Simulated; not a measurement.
## CClFGe: single-point calculation

System: CClFGe.
Method: BLYP/def2-SVP, RKS.

The geometry was optimised with r2SCAN/def2-SVP.

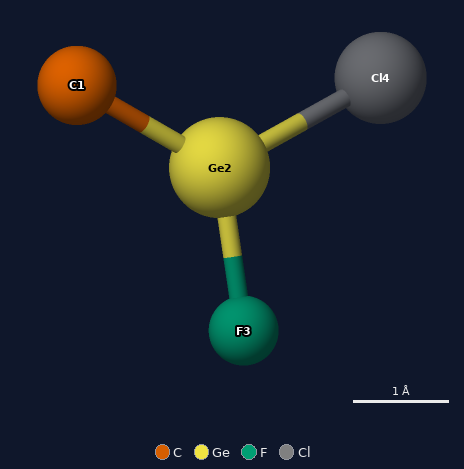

Figure 1. The input geometry (ball-and-stick view, seen at a tilt; atoms are numbered from 1 in the order of the input). Sticks mark near contacts. Bond lengths as drawn: Cl–Ge 2.14 Å, C–Ge 1.87 Å and F–Ge 1.73 Å.

**The input**
```yaml
crystal:
  periodic: [false, false, false]
  atoms:
    - {symbol: C, position_ang: [0.858598, -0.917849, 0.638885]}
    - {symbol: Ge, position_ang: [-0.267537, 0.193971, -0.359579]}
    - {symbol: F, position_ang: [-1.732357, -0.299433, -1.146729]}
    - {symbol: Cl, position_ang: [0.021196, 2.282611, -0.731077]}
basis:
  gaussian:
    orbitals: def2-SVP
hamiltonian:
  xc: {name: BLYP}
```

Run as:
```bash
dft run molecule.yaml --threads 1 --pin off --max-ram 3480MiB --events-out events.jsonl --progress --plain --runs-dir runs
```

**The program's output**
```
Functional definition: BLYP
  name "BLYP"
  parameter beta = 0.0042
  parameter a = 0.04918
  parameter b = 0.132
  parameter c = 0.2533
  parameter d = 0.349
  exchange = b88_x(beta = beta)
  correlation = lyp_c(a = a, b = b, c = c, d = d)
852 factors; their error is unknown
mean field evaluation 1: about -72771.1354 eV, gradient 5.3e1 eV
mean field evaluation 2: about -72719.9887 eV, gradient 1.2e2 eV
mean field evaluation 4: about -72776.7780 eV, gradient 1.6e1 eV
mean field evaluation 8: about -72777.6444 eV, gradient 4.6e-1 eV
mean field evaluation 16: about -72777.5853 eV, gradient 8.9e-5 eV
mean field -72777.58530866 eV, -2674.5269296741 hartree, gradient 9.6e-6 eV, S^2 0.000000; 1 other end points of the search recorded, 0 dependent functions left out
reference -72777.58556564 eV, -2674.5269391181 hartree; 32, 32 occupied and 46, 46 virtual orbitals, 852 factors
Total energy: -72777.58556564 eV, -2674.5269391181 hartree
```

**Results in brief**

| quantity | value |
| --- | --- |
| outcome | converged |
| total energy | −2674.526939 hartree |
| basis functions | 78 |
| SCF solution under orbital rotations | stable |
| hardware | 1 thread of Arm Neoverse V1, 24 GiB of memory available, shared host |
| wall time | 2.7 s |
| peak memory | 0.1 GiB |
